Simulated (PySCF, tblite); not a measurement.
# C4H10GeO2Si: geometry, infrared bands and NMR shifts

Aim: predict the infrared bands and NMR shifts of C4H10GeO2Si (`O=CO/C=C(/[SiH3])[CH2][GeH3]`).

Programs: tblite 0.8.0 and PySCF 2.14.0, with density-fitted response routines of our own. Each step states its level of theory. These are calculated values for one molecule in the gas phase, unless marked as measured. Atoms count from 0, in the outputs and in this text.

## (1) The starting structure

18 atoms, charge 0, multiplicity 1; geometry from: force field or distance geometry start.

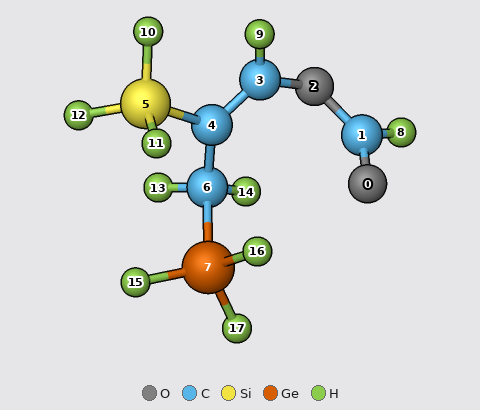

The starting geometry (oxygen grey, carbon blue, silicon yellow, germanium orange, hydrogen green), atoms numbered.

## (2) Relaxing the molecule with GFN2-xTB

Job settings and geometry (Å):

```
{"job": {"kind": "relax", "xc": "GFN2-xTB", "basis": "xTB"}, "charge": 0, "multiplicity": 1}
O      1.987900    -1.102800     1.584500
C      2.695700    -0.738300     0.615600
O      2.422800     0.240100    -0.274400
C      1.288700     1.049700    -0.340500
C      0.059200     0.593400    -0.504400
Si    -1.279000     1.885800    -0.546500
C     -0.279300    -0.812900    -0.689500
Ge    -1.509200    -1.465800     0.700300
H      3.649200    -1.278200     0.508600
H      1.452300     2.121100    -0.210100
H     -0.709100     3.235500    -0.739100
H     -2.005100     1.884300     0.743300
H     -2.181100     1.659100    -1.664200
H     -0.790200    -0.939700    -1.685000
H      0.588800    -1.450600    -0.740200
H     -2.992000    -1.116000     0.323800
H     -1.092500    -0.764200     2.016400
H     -1.316000    -2.994200     0.889900
```

The run is started by

```console
$ OMP_NUM_THREADS=1 python probes_run.py task.json out
```

This one command runs all jobs of the session in turn.

Standard output:

```text
step      E/eV     max force
  0    -690.97913    3.820
  1    -691.13843    4.333
  2    -691.29210    0.846
  3    -691.36018    0.732
  4    -691.43381    0.597
  5    -691.45075    0.394
  6    -691.46849    0.300
  7    -691.47443    0.241
  8    -691.48228    0.246
  9    -691.48958    0.248
 10    -691.49786    0.298
 11    -691.50402    0.204
 12    -691.50972    0.187
 13    -691.51565    0.192
 14    -691.52200    0.229
 15    -691.52818    0.192
 16    -691.53395    0.162
 17    -691.54032    0.224
 18    -691.54787    0.254
 19    -691.55545    0.236
 20    -691.56251    0.196
 21    -691.56975    0.198
 22    -691.57736    0.252
 23    -691.58532    0.256
 24    -691.59331    0.241
 25    -691.60047    0.250
 26    -691.60621    0.220
 27    -691.60968    0.257
 28    -691.61237    0.178
 29    -691.61468    0.145
 30    -691.61980    0.154
 31    -691.62317    0.188
 32    -691.62803    0.150
 33    -691.63058    0.138
 34    -691.63271    0.108
 35    -691.63482    0.133
 36    -691.63693    0.142
 37    -691.63850    0.093
 38    -691.63983    0.089
 39    -691.64149    0.105
 40    -691.64399    0.194
 41    -691.64701    0.215
 42    -691.64940    0.138
 43    -691.65094    0.079
 44    -691.65230    0.107
 45    -691.65407    0.145
 46    -691.65647    0.176
 47    -691.65902    0.132
 48    -691.66133    0.120
 49    -691.66385    0.129
 50    -691.66794    0.222
 51    -691.67440    0.286
 52    -691.68117    0.237
 53    -691.68581    0.155
 54    -691.68778    0.097
 55    -691.68858    0.097
 56    -691.68956    0.094
 57    -691.69056    0.102
 58    -691.69142    0.124
 59    -691.69201    0.103
 60    -691.69250    0.062
 61    -691.69292    0.049
 62    -691.69328    0.045
 63    -691.69347    0.050
 64    -691.69383    0.045
 65    -691.69422    0.061
 66    -691.69459    0.060
 67    -691.69481    0.040
 68    -691.69494    0.026
 69    -691.69507    0.027
 70    -691.69526    0.045
 71    -691.69550    0.057
 72    -691.69577    0.049
 73    -691.69601    0.039
 74    -691.69628    0.039
 75    -691.69665    0.066
 76    -691.69715    0.082
 77    -691.69770    0.067
 78    -691.69813    0.039
 79    -691.69844    0.041
 80    -691.69875    0.060
 81    -691.69912    0.072
 82    -691.69948    0.055
 83    -691.69973    0.027
 84    -691.69990    0.028
 85    -691.70011    0.046
 86    -691.70042    0.067
 87    -691.70084    0.067
 88    -691.70120    0.046
 89    -691.70141    0.027
 90    -691.70151    0.020
 91    -691.70157    0.023
 92    -691.70163    0.022
 93    -691.70170    0.026
 94    -691.70176    0.023
 95    -691.70182    0.016
 96    -691.70187    0.014
 97    -691.70191    0.016
 98    -691.70195    0.018
 99    -691.70202    0.025
100    -691.70213    0.038
101    -691.70228    0.041
102    -691.70243    0.043
103    -691.70254    0.020
104    -691.70262    0.023
105    -691.70270    0.026
106    -691.70283    0.036
107    -691.70301    0.040
108    -691.70322    0.035
109    -691.70344    0.040
110    -691.70370    0.045
111    -691.70403    0.048
112    -691.70439    0.057
113    -691.70453    0.040
114    -691.70479    0.028
115    -691.70491    0.027
116    -691.70516    0.034
117    -691.70536    0.037
118    -691.70560    0.027
119    -691.70574    0.027
120    -691.70585    0.025
121    -691.70597    0.028
122    -691.70614    0.033
123    -691.70629    0.034
124    -691.70639    0.029
125    -691.70649    0.025
126    -691.70661    0.027
127    -691.70679    0.039
128    -691.70694    0.036
129    -691.70708    0.031
130    -691.70714    0.022
131    -691.70722    0.013
132    -691.70727    0.024
133    -691.70735    0.028
134    -691.70740    0.023
135    -691.70743    0.010
136    -691.70744    0.010
```

The steps of the relaxation: (not every step is listed)

| step | energy from step 0 (eV) | largest force (eV/Å) |
| --- | --- | --- |
| 0 | 0.0000 | 3.8200 |
| 1 | -0.1593 | 4.3333 |
| 2 | -0.3130 | 0.8461 |
| 3 | -0.3810 | 0.7321 |
| 4 | -0.4547 | 0.5968 |
| 5 | -0.4716 | 0.3939 |
| 6 | -0.4894 | 0.3004 |
| 7 | -0.4953 | 0.2414 |
| 8 | -0.5031 | 0.2465 |
| 20 | -0.5834 | 0.1959 |
| 32 | -0.6489 | 0.1499 |
| 44 | -0.6732 | 0.1070 |
| 56 | -0.7104 | 0.0936 |
| 68 | -0.7158 | 0.0262 |
| 80 | -0.7196 | 0.0597 |
| 92 | -0.7225 | 0.0219 |
| 104 | -0.7235 | 0.0228 |
| 116 | -0.7260 | 0.0341 |
| 128 | -0.7278 | 0.0363 |
| 131 | -0.7281 | 0.0128 |
| 132 | -0.7281 | 0.0237 |
| 133 | -0.7282 | 0.0284 |
| 134 | -0.7283 | 0.0228 |
| 135 | -0.7283 | 0.0102 |
| 136 | -0.7283 | 0.0097 |

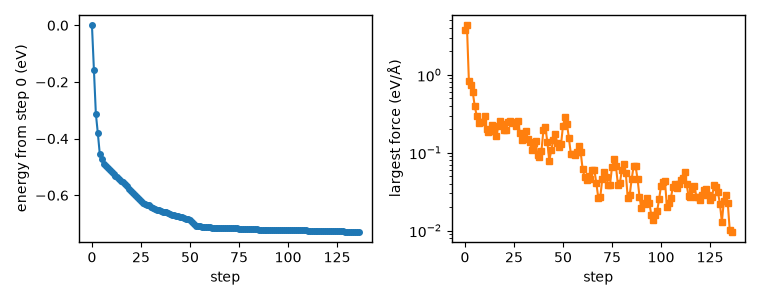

Energy and force, step by step.

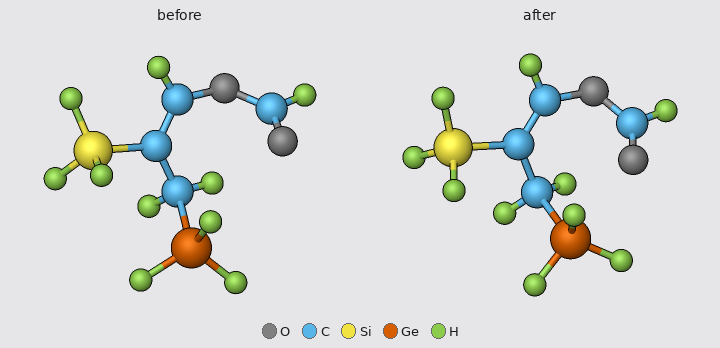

The geometry before (left) and after (right).

Close pairs (by a distance rule), those that changed most:

| bond | before (Å) | after (Å) | change (Å) |
| --- | --- | --- | --- |
| Ge7–H17 | 1.552 | 1.490 | -0.062 |
| Ge7–H16 | 1.549 | 1.489 | -0.060 |
| Ge7–H15 | 1.569 | 1.515 | -0.054 |
| O0–C1 | 1.254 | 1.201 | -0.053 |
| C1–O2 | 1.350 | 1.311 | -0.039 |
| C6–Ge7 | 1.967 | 2.004 | +0.037 |
| C6–H13 | 1.126 | 1.090 | -0.036 |
| C4–Si5 | 1.861 | 1.889 | +0.028 |

The final coordinates are the input of the step that follows.

## (3) Vibrational analysis with GFN2-xTB

Job settings and geometry (Å):

```
{"job": {"kind": "ir", "xc": "GFN2-xTB", "basis": "xTB"}, "charge": 0, "multiplicity": 1}
O      1.450739    -1.225333     1.330283
C      2.348447    -0.889287     0.606444
O      2.415123     0.177209    -0.153492
C      1.311658     1.033220    -0.274479
C      0.063357     0.680334    -0.565319
Si    -1.275191     2.007649    -0.680735
C     -0.367814    -0.721078    -0.771694
Ge    -1.121370    -1.479238     0.923778
H      3.293268    -1.454255     0.514014
H      1.620861     2.061068    -0.157069
H     -0.689156     3.303824    -0.340256
H     -2.357994     1.657612     0.241129
H     -1.774110     2.015520    -2.059542
H     -1.149251    -0.760386    -1.531082
H      0.457054    -1.353085    -1.105751
H     -2.603967    -1.656232     0.667168
H     -1.014779    -0.551662     2.083126
H     -0.615635    -2.839563     1.261822
```

Standard output:

```text
mode    cm-1     km/mol
  1      72.4      0.74
  2      81.2      0.27
  3      89.6      0.88
  4     133.4      3.25
  5     178.6      4.12
  6     182.9      9.24
  7     230.4      1.54
  8     256.7      2.66
  9     288.4      2.41
 10     340.5     13.17
 11     426.1      9.06
 12     460.4     20.09
 13     498.6     42.35
 14     541.3     12.64
 15     548.7     98.84
 16     557.8    117.58
 17     631.6     17.13
 18     711.1     26.44
 19     757.8     75.75
 20     765.7     17.57
 21     773.3    564.60
 22     776.2    136.71
 23     790.1    329.87
 24     811.0     71.74
 25     848.9    145.45
 26     877.5     37.90
 27     899.3    113.19
 28     917.9     13.72
 29     945.5     18.00
 30    1078.4     20.12
 31    1162.3    167.00
 32    1168.3     57.53
 33    1193.1     38.67
 34    1298.6     11.21
 35    1356.0     18.88
 36    1478.3      0.16
 37    1644.9     40.54
 38    1739.1    430.06
 39    1903.7    312.94
 40    2047.4    297.51
 41    2105.8    446.36
 42    2242.2    288.98
 43    2252.7    199.68
 44    2271.4    328.28
 45    2814.1    100.03
 46    2949.9     47.50
 47    2968.6     30.03
 48    3072.0     17.11
```

Which atoms move in the most intense modes:

| cm⁻¹ | km/mol | atoms |
| --- | --- | --- |
| 773 | 564.6 | H16 27 %, H17 23 %, H10 14 %, H15 13 % |
| 790 | 329.9 | H12 17 %, H10 16 %, H11 15 %, H17 12 % |
| 1739 | 430.1 | C1 60 %, O0 37 % |
| 1904 | 312.9 | H15 92 % |
| 2047 | 297.5 | H17 56 %, H16 35 % |
| 2106 | 446.4 | H16 60 %, H17 38 % |
| 2242 | 289.0 | H12 96 % |
| 2271 | 328.3 | H10 95 % |

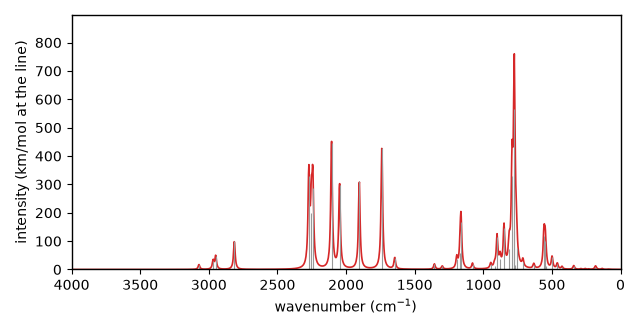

The infrared spectrum from these modes, unscaled. Lines are broadened to a width of 14 cm⁻¹ (Lorentzian).

## (4) Nuclear shieldings: PBE0/pcSseg-1

Settings changed since step 3:

```diff
@@ -1,2 +1,2 @@
-{"job": {"kind": "ir", "xc": "GFN2-xTB", "basis": "xTB"}, "charge": 0, "multiplicity": 1}
+{"job": {"kind": "nmr", "xc": "PBE0", "basis": "pcSseg-1"}, "charge": 0, "multiplicity": 1}
 O      1.450739    -1.225333     1.330283
```

Level: GIAO PBE0/pcSseg-1 NMR shielding, non-relativistic, gas phase.

Standard output:

```text
coarse grid: 69632 points
cycle   1  E = -2674.1708048161  dE =  4.424e-01  |g| = 1.184e+00  |ddm| = 3.950e+00
cycle   2  E = -2673.8103378113  dE =  3.605e-01  |g| = 1.780e+00  |ddm| = 1.661e+00
cycle   3  E = -2674.3077679708  dE = -4.974e-01  |g| = 4.577e-01  |ddm| = 1.296e+00
cycle   4  E = -2674.3429217875  dE = -3.515e-02  |g| = 1.154e-01  |ddm| = 3.398e-01
cycle   5  E = -2674.3448713844  dE = -1.950e-03  |g| = 3.971e-02  |ddm| = 8.293e-02
cycle   6  E = -2674.3451105319  dE = -2.391e-04  |g| = 9.180e-03  |ddm| = 2.707e-02
cycle   7  E = -2674.3451242430  dE = -1.371e-05  |g| = 3.391e-03  |ddm| = 9.680e-03
cycle   8  E = -2674.3451268193  dE = -2.576e-06  |g| = 8.081e-04  |ddm| = 3.249e-03
final grid: 145936 points
cycle   9  E = -2674.3451139524  dE =  2.048e-07  |g| = 1.415e-03  |ddm| = 2.845e-03
cycle  10  E = -2674.3451125801  dE =  1.372e-06  |g| = 2.825e-03  |ddm| = 3.297e-03
cycle  11  E = -2674.3451144003  dE = -1.820e-06  |g| = 2.744e-04  |ddm| = 2.241e-03
cycle  12  E = -2674.3451144123  dE = -1.207e-08  |g| = 3.866e-05  |ddm| = 1.740e-04
cycle  13  E = -2674.3451144126  dE = -2.542e-10  |g| = 1.338e-05  |ddm| = 3.527e-05
converged SCF energy = -2674.3451144126

GIAO shielding tensors (ppm)
atom      isotropic    diamagn.    paramagn.     s11        s22        s33       span
  0 O     -112.172     405.267    -517.439   -397.676   -203.380    264.540    662.216
  1 C       26.126     248.489    -222.363    -71.458     70.698     79.138    150.595
  2 O       73.911     400.254    -326.343    -72.502    117.318    176.917    249.419
  3 C       42.417     252.746    -210.329    -51.736     87.208     91.778    143.514
  4 C       52.062     264.397    -212.335    -52.715     36.295    172.606    225.321
  5 Si     418.007     881.321    -463.314    382.061    409.116    462.844     80.783
  6 C      165.529     250.737     -85.208    146.087    167.278    183.221     37.134
  7 Ge    1544.264    2755.310   -1211.046   1410.531   1552.426   1669.835    259.303
  8 H       23.780      26.412      -2.632     19.006     23.163     29.170     10.165
  9 H       25.260      32.167      -6.907     20.581     26.000     29.201      8.620
 10 H       27.680      29.515      -1.835     24.101     25.997     32.942      8.841
 11 H       27.355      29.598      -2.243     23.200     27.761     31.105      7.905
 12 H       27.425      29.178      -1.752     24.209     25.355     32.712      8.502
 13 H       29.867      32.230      -2.363     25.027     27.845     36.729     11.702
 14 H       30.142      33.750      -3.608     26.307     28.531     35.588      9.281
 15 H       27.948      29.803      -1.855     21.177     23.122     39.544     18.366
 16 H       28.112      30.268      -2.156     22.336     23.930     38.070     15.733
 17 H       27.435      29.619      -2.184     20.183     23.229     38.893     18.710
```

Wall time 66 s (1 thread of Arm Neoverse V1, shared host); peak memory 0.98 GiB.

The references, computed at this level on geometries of the same kind, shield at (ppm): ¹H TMS 31.72, ¹³C TMS 186.9, ²⁹Si TMS 349.2, ¹⁷O H2O 336.1, ⁷³Ge GeMe4 1331. Their shielding less the atom's gives the shift. The references are single molecules in the gas phase, so shifts against H2O, NH3, PH3, H3PO4 or CFCl3 are not on the usual liquid scales and can be off by tens of ppm. Atoms listed in one row are averaged.

| atoms | environment | σ (ppm) | δ (ppm) |
| --- | --- | --- | --- |
| C1 | ester carbonyl carbon | 26.1 | 160.8 |
| C3 | alkene carbon bearing oxygen | 42.4 | 144.5 |
| C4 | β carbon of an enol-ether or enamine type C=C | 52.1 | 134.9 |
| C6 | allylic sp3 CH2 bonded to Ge | 165.5 | 21.4 |
| H8 | hydrogen on an ester carbonyl carbon | 23.78 | 7.94 |
| H9 | hydrogen on an alkene carbon bearing oxygen | 25.26 | 6.46 |
| H10, H11, H12 | hydrogen on a silicon bonded to C | 27.49 | 4.23 |
| H15, H16, H17 | hydrogen on a germanium bonded to C | 27.83 | 3.89 |
| H13, H14 | hydrogen on an allylic sp3 CH2 bonded to Ge | 30.00 | 1.71 |
| O0 | ester carbonyl oxygen | -112.2 | 448.3 |
| O2 | ester alkoxy oxygen | 73.9 | 262.2 |
| Si5 | silicon bonded to C, 3 H | 418.0 | -68.8 |
| Ge7 | germanium bonded to C, 3 H | 1544 | -213 |

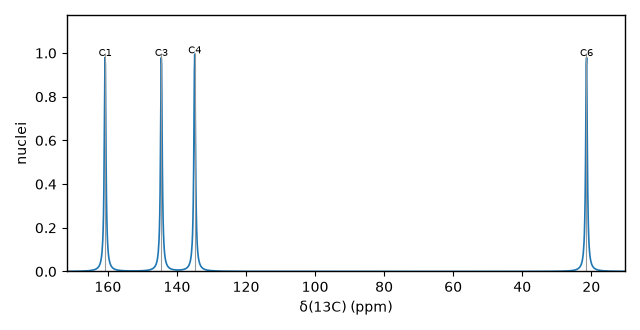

¹³C lines at the computed shifts, without couplings. Lines are broadened to a width of 0.56 ppm (Lorentzian).

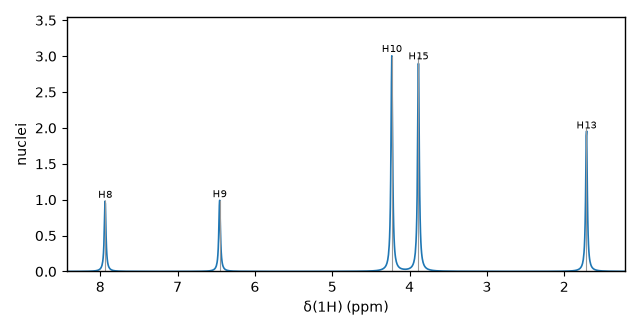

¹H lines at the computed shifts, without couplings. Lines are broadened to a width of 0.02 ppm (Lorentzian).

The run also stored atomic charges by several schemes (e):

| atoms | Mulliken | IAO | Hirshfeld | ESP fit |
| --- | --- | --- | --- | --- |
| O0 | -0.43 | -0.44 | -0.20 | -0.50 |
| C1 | 0.45 | 0.40 | 0.19 | 0.66 |
| O2 | -0.41 | -0.30 | -0.08 | -0.40 |
| C3 | 0.23 | 0.00 | 0.01 | 0.21 |
| C4 | -0.51 | -0.27 | -0.10 | -0.33 |
| Si5 | 0.57 | 0.61 | 0.32 | 0.33 |
| C6 | -0.40 | -0.49 | -0.15 | -0.24 |
| Ge7 | 0.27 | 0.50 | 0.28 | 0.24 |

ESP fit charges:

O0 -0.50; C1 0.66; O2 -0.40; C3 0.21; C4 -0.33; Si5 0.33; C6 -0.24; Ge7 0.24; H8 0.02; H9 0.11; H10 -0.08; H11 -0.05; H12 -0.07; H13 0.14; H14 0.13; H15 -0.11; H16 -0.01; H17 -0.05

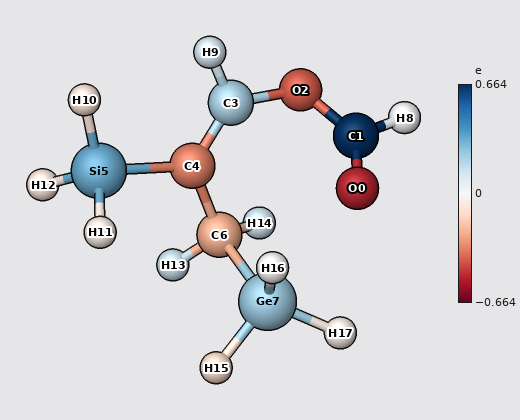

ESP fit charges, as colours on the atoms.

Mayer bond orders: O0–C1 1.89, C1–O2 1.13, O2–C3 0.87, C3–C4 1.85, C4–Si5 0.85, C4–C6 1.06, C6–Ge7 0.85.

Orbitals, density, ELF and potential are computed afterwards from the orbital file.

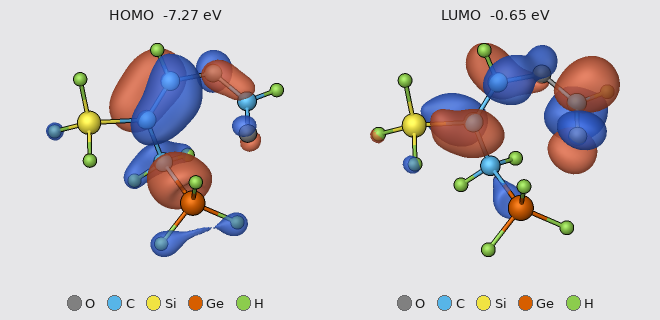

Frontier orbitals at PBE0/pcSseg-1; each surface holds 70 % of the orbital's density, blue and red mark the sign.

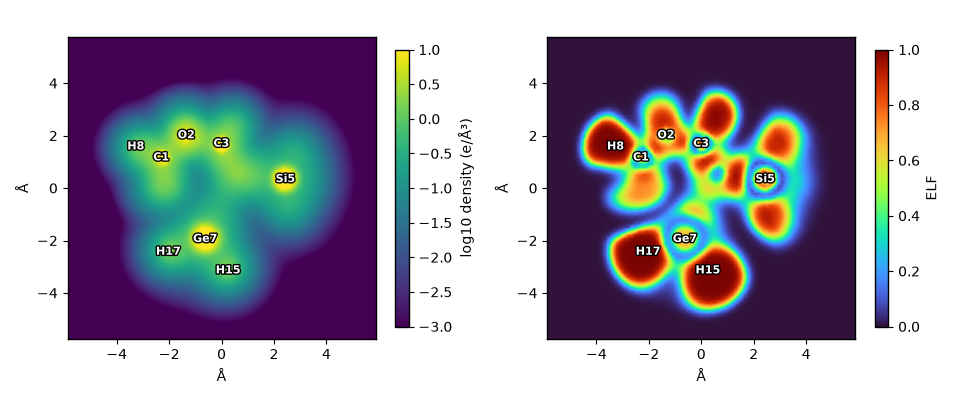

Density (left) and ELF (right) in a plane through or near 8 of the atoms.

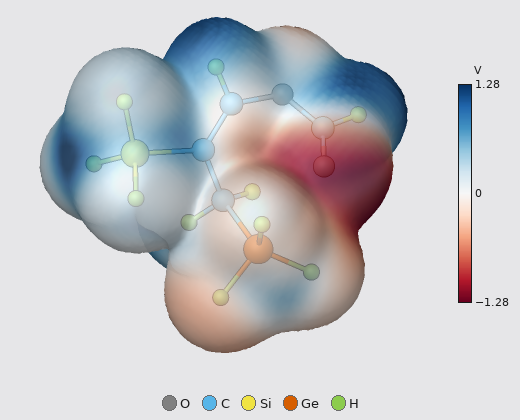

The potential that a unit positive charge feels on the 0.002 e/bohr³ surface, from -1.18 V near O0 to 1.28 V near H8.

## (5) Results

```
                                                              quantity                             value
                             strongest single infrared mode (GFN2-xTB)              773 cm⁻¹, 565 km/mol
                                          zero-point energy (GFN2-xTB)                     74.5 kcal/mol
                                ¹³C shifts against TMS (PBE0/pcSseg-1)     160.8, 144.5, 134.9, 21.4 ppm
¹H shifts against TMS (PBE0/pcSseg-1, means over atoms taken as alike)  7.94, 6.46, 4.23, 3.89, 1.71 ppm
                                ¹⁷O shifts against H2O (PBE0/pcSseg-1)                  448.3, 262.2 ppm
                               ²⁹Si shifts against TMS (PBE0/pcSseg-1)                         -68.8 ppm
                             ⁷³Ge shifts against GeMe4 (PBE0/pcSseg-1)                          -213 ppm
                                 surface potential, least and greatest                -1.18 V and 1.28 V
```

In words: Relaxing lowered the energy by 0.728 eV in 136 steps; the close pair that moved most is Ge7–H17, from 1.552 to 1.490 Å. All 48 modes are real, so the xTB geometry is a minimum. GFN2-xTB is a fitted tight-binding method: band positions and strengths are rough. Its intensities can rank the bands wrongly. C1 (ester carbonyl carbon) lies farthest downfield among carbon, at 160.8 ppm; it is a carbonyl in resonance with an O or N lone pair, the region of acids, esters and amides. At PBE0/pcSseg-1: Shielding is most anisotropic at O0 (span 662 ppm, paramagnetic term -517 ppm). At PBE0/pcSseg-1, counted by nearest atom on the grid, the HOMO lies on C3 29 %; C4 22 %, the LUMO on C1 25 %; C4 17 %. Spin-orbit coupling is left out, which matters for shieldings and couplings at and beside the heavy atoms.
